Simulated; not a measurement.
**Geometry relaxation, with input and output: LuNi2Si2**

The run: geometry relaxation of LuNi2Si2 (I4/mmm, 5 atoms in the cell). Method and program: DFT PBE + D3(BJ), scalar-relativistic, plane waves, PAW, spin-polarised.

Figures and captions count atoms from 1; the log counts them from 0 in places.

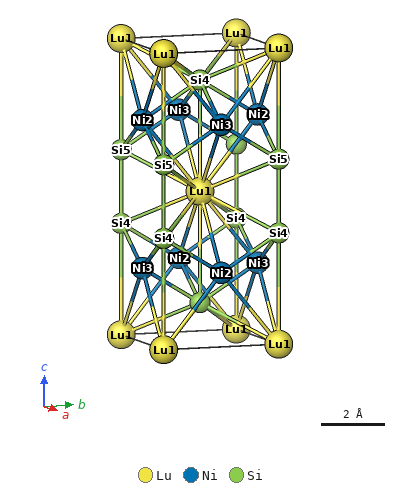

Figure 1. The input geometry (ball-and-stick view of the cell 2 times as large as that of the calculation, set on its symmetry axes, seen slightly off an axis; atoms are numbered from 1 in the order of the input). An atom can appear more than once, as a periodic image.

Input:
```yaml
crystal:
  lattice:
    - [-1.9514507943, 1.9514507943, 4.7525902372]
    - [1.9514507943, -1.9514507943, 4.7525902372]
    - [1.9514507943, 1.9514507943, -4.7525902372]
  atoms:
    - { symbol: Lu, position: [0.0, 0.0, 0.0] }
    - { symbol: Ni, position: [0.75, 0.25, 0.5], spin: 0.05 }
    - { symbol: Ni, position: [0.25, 0.75, 0.5], spin: -0.05 }
    - { symbol: Si, position: [0.3755430376, 0.3755430376, 0.0] }
    - { symbol: Si, position: [0.6244569624, 0.6244569624, 0.0] }
basis:
  ecutwfc: 420
  ecutrho_ratio: 4
kpoints:
  mp_grid: { grid: [8, 8, 8] }
hamiltonian:
  xc: pbe
  dispersion: d3bj
scf:
  occupations: { method: gaussian, width: 0.05 }
output:
  forces: true
  stress: true
  eigenvalues: true
  populations: true
magnetization:
  spin_polarized: true
relax:
  f_tol: 0.02
  max_steps: 40
  cell: { stress_tol: 0.2, fix: [volume] }
checkpoint:
  read: start.run
  write: ck
  compress: false
  write_wavefunctions: false
  write_every: 100000
```

Machine: 8 threads of AMD EPYC (Zen 3), 189 GiB of memory available, shared host.

Command:
```bash
dft run input.yaml --threads 8 --pin off --max-ram 12288MiB --backend cpu --events-out ev --progress --plain --runs-dir out
```

The program's output:
```
Warning: checkpoint.read: basis.fft_grid_basis: the saved state records [[1, 0, 1], [0, 1, 1], [0, 0, 1]]; without it this run's FFT boxes would lie on [[1, 0, 0], [0, 1, 0], [0, 0, 1]]; this run lays them on the saved basis, on which the saved density and orbitals are stored
Lu: projections on atomic orbitals take those of the free atom [Kr 4d10] 4f14 5s2 5p6 5d1 6s2, of charge +0.00 (hamiltonian.pseudopotentials.projection_atoms); the dataset's partial waves leave at most 5.1e-5 of an orbital's norm unspanned inside its sphere
Engine: dft, x86_64-unknown-linux-gnu
Pseudopotentials: kind: paw
Pseudopotential: Lu, paw, valence charge 25, recommended cutoff 420 eV (normal), Lu.paw
Pseudopotential: Ni, paw, valence charge 18, recommended cutoff 420 eV (normal), Ni.paw
Pseudopotential: Si, paw, valence charge 4, recommended cutoff 420 eV (normal), Si.paw
Functional definition: PBE
  parameter kappa = 0.804
  parameter beta = 0.06672455060314922
  exchange = pbe_x(kappa = kappa, mu = beta*pi^2/3)
  correlation = pbe_c(beta = beta)
Crystal: 5 atoms, lattice volume = 72.395 Å³
Basis set: ecut = 420 eV, 1403 PW (Γ), FFT grids on a1+a3, a2+a3, a3, exchange–correlation on 54×54×80 points (8 copies of the dense FFT grid, shifted against one another)
Bands: 42, of which v1, the nominal top of the filled ones, is band 35 counted from 1 (34 counted from 0)
Symmetry: 8 space group operations
Space group: I-4m2 (ITA 119), of the structure as read, at distance tolerance 4.2e-5 Å
Magnetic group: BNS 139.538 (UNI 1198), of the structure as read, at distance tolerance 4.2e-5 Å
k-points: 59 of 512 (time reversal used)
Non-local potential: Lu, projectors of the file, l = 0: 3, l = 1: 2, l = 2: 2, l = 3: 3
Non-local potential: Ni, projectors of the file, l = 0: 3, l = 1: 2, l = 2: 3, l = 3: 1
Non-local potential: Si, projectors of the file, l = 0: 2, l = 1: 2, l = 2: 2
PAW form: soft (Blöchl's): semilocal exchange-correlation on the pseudo side does not see the compensation charge
PAW one-centre angular grid: Lu, 590 points (default); XC on 64 Gauss nodes
PAW one-centre angular grid: Ni, 590 points (default); XC on 64 Gauss nodes
PAW one-centre angular grid: Si, 110 points (default); XC on 64 Gauss nodes
Initial density: read from a saved state, or passed on in memory by an earlier SCF of this step, an earlier step, the calling program or the single point that the run made first
Stability of the state it starts from, as read at its close in the collinear treatment: not read negative (Ritz values of 1 − χ₀K, real part plus size of imaginary part, from 0.81 to 1.2, by its mixing steps under the symmetry group of the SCF that read it); its run was given moments
Starting moments: Σ|m| = 0.1 μB on 2 of 5 sites; this step starts from the density that it was given
Initial wavefunctions: pseudopotential atomic-orbital guess
Functional: x = pbe(κ = 0.804, μ = 0.2195149727645171), c = pbe(β = 0.06672455060314922)
iter 1 solved again at ethr=8.23e-8 eV; its pass at ethr=3.10e-3 eV (dr2=5.68e-5 eV) is discarded
SCF iter   1: F=—  HF=-27689.830747 eV  |F-HF|=—  |Δ(HF+E_count)|=         —  Δρ=1.34e-6 (↑1.34e-6 ↓1.34e-6)  dr2=2.73e-9  dr2_m=5.33e-15  M=0.000 μB ∫|m|=0.000 μB  β_m=0.30  ethr=8.23e-8  ⟨swp⟩=5.1  Hψ=44494  notcnv=0
eigensolver tolerance schedule: the retry pair's looser diagonalisation over-reported the residual by 20818.43 of it (diagonalisation noise at 1.24 of the residual, at the tolerance the schedule requests for it); recorded, not acted on — ethr = c·dr2/N_el stays at c = 1.0e-1
preconditioner: auto → Kerker (q_TF=auto, 2.707 Å⁻¹)  [metal: Δε(μ)=0.040 eV  Ē_g=10.027 eV  σ=0.050 eV  W_gap=0.42  n_scr=32 (ndim 8)  ℏωp=31.2 eV  f_vac=0.000  D(μ)=3.56/eV (n_scr^D=32)]
spin=Collinear: Kerker preconditioning applied to the charge; magnetization (m = ρ↑ − ρ↓) channel mixes plain (no charge-response kernel on spin).
SCF iter   2: F=-27689.830748 eV  HF=-27689.830748 eV  |F-HF|=8.88e-9  |Δ(HF+E_count)|=   2.69e-7  Δρ=2.11e-6 (↑2.10e-6 ↓2.11e-6)  dr2=8.27e-9  dr2_m=1.71e-15  M=-0.000 μB ∫|m|=0.000 μB  ethr=3.96e-12  ⟨swp⟩=10.6  Hψ=31480  notcnv=0
WARN: the starting moments were not kept: the SCF closed with an absolute magnetisation of 4.3e-8 μB, where they sum to 0.1 μB in size (2 sites). That is at most 0.1 of that sum. Measured as dr2_m measures the in/out step, that magnetisation stands 1.3e-15 eV from none, at or under the dr2_threshold of 1.0e-7 eV: it is no larger than a step whose dr2_m would equal this threshold. The system may hold no moment; this SCF shows only that its start led to no more than that. This SCF took its magnetisation from a saved state (the deck's checkpoint.read, a session's seed or a resume), or from the single point or search that the run made first, and not from the starting moments. Where the run's atoms have moved since that state, how it is taken is a key of its own (checkpoint.density_extrapolation: follow_atoms, where typed, takes the whole of its magnetisation to them with its atoms, but for some exceptions; the density_extrapolation keyword of a session's seed is the same key). To be rid of a resumed run's state, run its deck in a fresh run directory. To be rid of the state of a single point that the run made first, give starting moments in the input or, where a deck that gives them still makes one, type scf.lower_state_search: off. To try another start, run it without that state.
SCF 1 converged in 2 iterations: F = -27689.830748 eV  dr2 = 8.27e-9
  greatest PAW one-centre occupation: 1.000 electrons in one spin orbital (limit 2), on the Ni atom at site 2 (counted from 0), in its partial waves of l = 1
relax step   1: F+E_penalty+E_count = -27689.83074752 eV  Δ(F+E_penalty+E_count) = +0.000e0 eV  max|allowed force component| = 3.875e-3 eV/Å  Δτ_max = 0.0000 Å  P = -3.995 GPa  Ω = 72.395 Å³  fix = [volume]  reactions: volume -3.995 GPa  (2 SCF iters, dr2 threshold 1.00e-7 eV, accepted)
Initial density: handed on by an earlier stage of this run
Initial wavefunctions: pseudopotential atomic-orbital guess (no wavefunctions were taken with the density)
iter 1 solved again at ethr=8.11e-8 eV; its pass at ethr=3.10e-3 eV (dr2=5.60e-5 eV) is discarded
SCF iter   1: F=—  HF=-27689.830747 eV  |F-HF|=—  |Δ(HF+E_count)|=         —  Δρ=8.16e-7 (↑8.06e-7 ↓8.16e-7)  dr2=1.87e-9  dr2_m=3.11e-14  M=0.000 μB ∫|m|=0.000 μB  β_m=0.30  ethr=8.11e-8  ⟨swp⟩=5.1  Hψ=44502  notcnv=0
eigensolver tolerance schedule: the retry pair's looser diagonalisation over-reported the residual by 29937.70 of it (diagonalisation noise at 3.61 of the residual, at the tolerance the schedule requests for it); recorded, not acted on — ethr = c·dr2/N_el stays at c = 1.0e-1
spin=Collinear: Kerker preconditioning applied to the charge; magnetization (m = ρ↑ − ρ↓) channel mixes plain (no charge-response kernel on spin).
SCF iter   2: F=—  HF=-27689.830748 eV  |F-HF|=—  |Δ(HF+E_count)|=   6.73e-7  Δρ=9.74e-7 (↑9.72e-7 ↓9.74e-7)  dr2=1.55e-9  dr2_m=1.75e-15  M=0.000 μB ∫|m|=0.000 μB  β_m=0.65  ethr=2.71e-12  ⟨swp⟩=5.1  Hψ=17933  notcnv=0
SCF iter   3: F=—  HF=-27689.830748 eV  |F-HF|=—  |Δ(HF+E_count)|=  6.26e-10  Δρ=1.98e-6 (↑1.98e-6 ↓1.98e-6)  dr2=8.37e-9  dr2_m=5.28e-16  M=0.000 μB ∫|m|=0.000 μB  β_m=0.43  ethr=2.24e-12  ⟨swp⟩=2.0  Hψ=9042  notcnv=0  recentre
SCF iter   4: F=-27689.830748 eV  HF=-27689.830748 eV  |F-HF|=2.84e-10  |Δ(HF+E_count)|=  8.15e-10  Δρ=4.01e-7 (↑4.00e-7 ↓4.01e-7)  dr2=2.30e-10  dr2_m=8.57e-16  M=0.000 μB ∫|m|=0.000 μB  ethr=1.16e-12  ⟨swp⟩=6.7  Hψ=30478  notcnv=0
the starting moments were not kept: the SCF closed with an absolute magnetisation of 2.3e-8 μB, where they sum to 0.1 μB in size (2 sites). That is at most 0.1 of that sum. Measured as dr2_m measures the in/out step, that magnetisation stands 8.4e-17 eV from none, at or under the dr2_threshold of 8.0e-10 eV: it is no larger than a step whose dr2_m would equal this threshold.
SCF 2 converged in 4 iterations: F = -27689.830748 eV  dr2 = 2.30e-10
  greatest PAW one-centre occupation: 1.000 electrons in one spin orbital (limit 2), on the Ni atom at site 1 (counted from 0), in its partial waves of l = 1
relax step   2: F+E_penalty+E_count = -27689.83074753 eV  Δ(F+E_penalty+E_count) = -8.018e-9 eV  max|allowed force component| = 3.889e-3 eV/Å  Δτ_max = 0.0000 Å  P = -3.995 GPa  Ω = 72.395 Å³  fix = [volume]  reactions: volume -3.995 GPa  stress off target by 3.88e-2 GPa on what of the cell is left free  SCF on the basis re-selected at this cell (its energy is not comparable with the rows above)  (4 SCF iters)
basis re-selected at this cell: Δ(F+E_penalty+E_count) = -8.018e-9 eV, ΔP = +0.000 GPa vs the last step (what re-selecting the basis moved, of the pressure what is left beyond the Pulay correction that the steps carried, after the strain that the cell walked since its last selection, with what the two solves' SCF thresholds leave and, on support functions, any second-order correction that the steps lacked; it is no measure of the basis error at this ecutwfc). This SCF's stress stands 3.88e-2 GPa from its target on what of the cell is left free (relax.cell.stress_tol is 2.00e-1 GPa) and its largest allowed force component is 3.89e-3 eV/Å (relax.f_tol is 2.00e-2 eV/Å): within both
SCF converged after 4 iterations
Magnetization: 0.0000 μB (34.5000 up, 34.5000 down)
Absolute magnetization: 0.0000 μB (∫|ρ↑−ρ↓|, with the PAW one-centre terms)
Spin contamination: 0.0000 ħ² per cell (⟨S²⟩ above its minimum at these occupations)
Per-site moments (μB) at R_I (Å): [(3.125835631949522e-9, 1.2385841263912423), (3.212081873721365e-9, 0.9435478437413074), (3.446684910638375e-9, 0.9435478437413074), (1.2399529075759619e-9, 0.9435478437413074), (1.239952736491809e-9, 0.9435478437413074)]
Free energy (F): -27689.830748 eV
Harris-Foulkes:  -27689.830748 eV  (|F-HF|=2.84e-10)
Internal energy: -27689.826301 eV  (E = F + TS)
E sigma→0 (E₀):  -27689.828524 eV
Entropy (-TS):   -0.004447 eV (-0.889 meV/atom)
Fermi energy:    15.101892 eV
--- Per-component energies (eV) ---
  E_band       = -575.037729
  E_kinetic    = 1075.744043
  E_local      = -15345.727175  (includes V_loc(G=0)·N_el)
  E_nonlocal   = 1895.846968
  E_hartree    = 6540.827358
  E_xc         = -503.923839
  E_vxc        = -578.254611  (∫ρ·V_xc dr)
  E_paw        = -11659.680991  (= ΣΔE_a)
  E_vpaw       = -704.304569  (= ΣTr[D̂ρ^β])
  E_aug_tail   = 0.001169  (compensation charges beyond the density's cutoff)
  E_ewald      = -9690.679899
  E_disp       = -2.233935  (pairwise vdW)
  E_smearing   = -0.004447  (= −TS)
  E_closure    = -0.000000  (closes the sum)
  Σ components = -27689.830748   (vs F -27689.830748, Δ=0.00e0)
--- Forces (eV/Å), atoms counted from 1 ---
  atom   1  Lu     0.00000000    -0.00000000     0.00000000
  atom   2  Ni    -0.00000000     0.00000000    -0.00000000
  atom   3  Ni     0.00000000     0.00000000    -0.00000000
  atom   4  Si     0.00000000     0.00000000    -0.00388872
  atom   5  Si    -0.00000000     0.00000000     0.00388872
  max |Σ_I F_I| component: 1.73e-18 eV/Å
--- Stress (GPa, compression-positive) ---
       -4.014061       0.000000       0.000000
        0.000000      -4.014061       0.000000
        0.000000       0.000000      -3.955935
  P = ⅓ Tr σ = -3.9947 GPa (-39.947 kbar)
--- Band table (eV; the first three rows and the last of 118) ---
  k-point 0 ↑: bands = ["-88.2525", "-88.2472", "-48.6675", "-48.6675", "-48.6659", "-48.6593", "-48.6333", "-48.6333", "-40.6870", "-11.3968", "-11.3667", "-11.3667", "3.7154", "8.4369", "9.2168", "10.4748", "10.4748", "10.4882", "10.5121", "10.5121", "10.5224", "10.5640", "11.6517", "11.6517", "11.9607", "12.3015", "12.8312", "12.8312", "13.2996", "13.4476", "13.6824", "13.9042", "13.9042", "14.3004", "14.6492", "16.8970", "16.8970", "18.4166", "18.9765", "19.2128", "19.9219", "20.1725"]
  k-point 1 ↑: bands = ["-88.2521", "-88.2476", "-48.6681", "-48.6654", "-48.6621", "-48.6597", "-48.6389", "-48.6329", "-40.6864", "-11.3942", "-11.3806", "-11.3782", "4.0182", "8.3849", "9.4474", "10.4554", "10.4866", "10.4875", "10.5124", "10.5133", "10.5215", "10.5562", "11.2427", "11.6666", "12.0866", "12.2030", "12.2337", "13.1244", "13.2248", "13.4303", "13.5250", "13.5585", "13.8135", "14.3830", "14.6208", "15.6315", "17.6995", "18.8447", "19.3339", "20.0383", "20.0736", "21.1642"]
  k-point 2 ↑: bands = ["-88.2512", "-88.2486", "-48.6694", "-48.6642", "-48.6609", "-48.6523", "-48.6489", "-48.6318", "-40.6851", "-11.4111", "-11.4058", "-11.3880", "4.8033", "8.3124", "9.5988", "10.4611", "10.4657", "10.4993", "10.5099", "10.5152", "10.5553", "10.5611", "10.9041", "11.0083", "11.7334", "12.2259", "12.2817", "13.0740", "13.1720", "13.3281", "13.3922", "13.4035", "13.5339", "14.0338", "14.7273", "15.0063", "18.9058", "19.2856", "19.3192", "19.6602", "20.0023", "20.9562"]
  k-point 58 ↓: bands = ["-88.2525", "-88.2472", "-48.6675", "-48.6675", "-48.6660", "-48.6593", "-48.6333", "-48.6333", "-40.6869", "-11.4055", "-11.3667", "-11.3667", "5.1642", "5.4227", "10.3573", "10.4784", "10.4803", "10.4803", "10.5088", "10.5093", "10.5175", "10.5175", "11.6237", "11.6237", "12.0231", "12.3774", "12.4475", "12.5620", "12.5620", "13.7012", "14.1929", "14.1929", "14.3003", "15.1956", "15.6598", "18.2358", "18.2536", "18.2536", "18.5751", "19.4302", "19.6506", "20.4041"]
--- Relaxed structure (1 steps of the walk, 1 accepted, 1 SCFs on fresh bases) ---
  F+E_penalty+E_count = -27689.83074753 eV   max|allowed force component| = 3.889e-3 eV/Å   (the final SCF, on the basis selected at the relaxed cell)
  cell:  # Å, volume = 72.3945 Å³
    - [-1.9514507943, 1.9514507943, 4.7525902372]
    - [1.9514507943, -1.9514507943, 4.7525902372]
    - [1.9514507943, 1.9514507943, -4.7525902372]
  atoms:
    - { symbol: Lu, position: [0.0, 0.0, 0.0] }
    - { symbol: Ni, position: [0.7499999999999999, 0.24999999999999994, 0.4999999999999999] }
    - { symbol: Ni, position: [0.24999999999999994, 0.7499999999999999, 0.4999999999999999] }
    - { symbol: Si, position: [0.37554303759999996, 0.37554303759999996, 0.0] }
    - { symbol: Si, position: [0.6244569623999999, 0.6244569623999999, 0.0] }
--- Löwdin populations: 5 sites ---
  site symbol       q [e]    m [muB]
     0     Lu     24.8507     0.0000
     1     Ni     17.4825     0.0000
     2     Ni     17.4825     0.0000
     3     Si      4.3258     0.0000
     4     Si      4.3258     0.0000
  spilling = 0.007721 (of n_electrons = 69.000000)
```

File populations.tsv:
```
# site	symbol	l	j	q_up	q_dn
# orbitals = lowdin
# n_electrons = 69.000000
# spilling = 0.007721
# projection_atom_Lu: [Kr 4d10] 4f14 5s2 5p6 5d1 6s2
0	Lu	0_5S	-	0.992332	0.992332
0	Lu	0_6S	-	0.247439	0.247439
0	Lu	1_5P	-	2.995331	2.995331
0	Lu	2_5D	-	1.196386	1.196386
0	Lu	3_4F	-	6.993845	6.993845
1	Ni	0_3S	-	0.992966	0.992966
1	Ni	0_4S	-	0.280055	0.280055
1	Ni	1_3P	-	2.996707	2.996707
1	Ni	2_3D	-	4.471510	4.471510
2	Ni	0_3S	-	0.992966	0.992966
2	Ni	0_4S	-	0.280055	0.280055
2	Ni	1_3P	-	2.996707	2.996707
2	Ni	2_3D	-	4.471510	4.471510
3	Si	0_3S	-	0.621961	0.621961
3	Si	1_3P	-	1.540948	1.540948
4	Si	0_3S	-	0.621961	0.621961
4	Si	1_3P	-	1.540948	1.540948
```

Trajectory as extended XYZ (Å, eV, eV/Å), 2 frames, from step=1 to step=2:
```
5
Lattice="-1.9515 1.9515 4.7526 1.9515 -1.9515 4.7526 1.9515 1.9515 -4.7526" Properties=species:S:1:pos:R:3:forces:R:3 step=1 energy=-27689.83075 pressure_GPa=-3.99
Lu    0.0000    0.0000    0.0000    0.0000   0.0000   0.0000
Ni    0.0000    1.9515    2.3763    0.0000   0.0000   0.0000
Ni    1.9515    0.0000    2.3763    0.0000   0.0000   0.0000
Si    0.0000    0.0000    3.5696    0.0000   0.0000  -0.0039
Si    0.0000    0.0000    5.9356    0.0000   0.0000   0.0039
5
Lattice="-1.9515 1.9515 4.7526 1.9515 -1.9515 4.7526 1.9515 1.9515 -4.7526" Properties=species:S:1:pos:R:3:forces:R:3 step=2 energy=-27689.83075 pressure_GPa=-3.99
Lu    0.0000    0.0000    0.0000    0.0000   0.0000   0.0000
Ni    0.0000    1.9515    2.3763    0.0000   0.0000   0.0000
Ni    1.9515    0.0000    2.3763    0.0000   0.0000   0.0000
Si    0.0000    0.0000    3.5696    0.0000   0.0000  -0.0039
Si    0.0000    0.0000    5.9356    0.0000   0.0000   0.0039
```

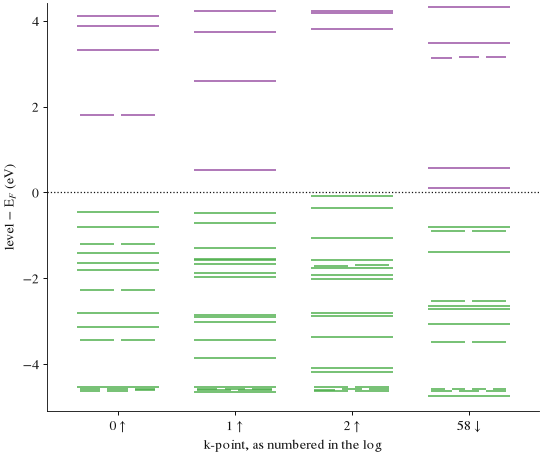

Figure 2. Kohn–Sham levels near the Fermi level (dotted) at the few k-points that the log prints; levels within 0.02 eV of each other stand side by side. The system is metallic on the full mesh.

Summary:

- outcome: converged
- space group (tolerance 0.01 Å): I4/mmm (139)
- electrons treated: 69
- free energy: −27689.8307 eV
- dispersion energy: −2.2339 eV
- Fermi energy: 15.102 eV
- gap on the k-point mesh: none (metallic)
- net moment of the cell: 0.00 μB
- integrated absolute moment: 0.00 μB
- pressure: −3.99 GPa
- final volume: 72.39 Å³
- largest force (length of the vector) at the end: 0.004 eV/Å
- final cell: a = 5.496 Å, b = 5.496 Å, c = 5.496 Å, α = 138.40°, β = 138.40°, γ = 60.29°
- wall time: 18 s (CPU time 2.1 min)
- peak memory: 0.7 GiB

Warnings of the run: some starting moments were not kept.
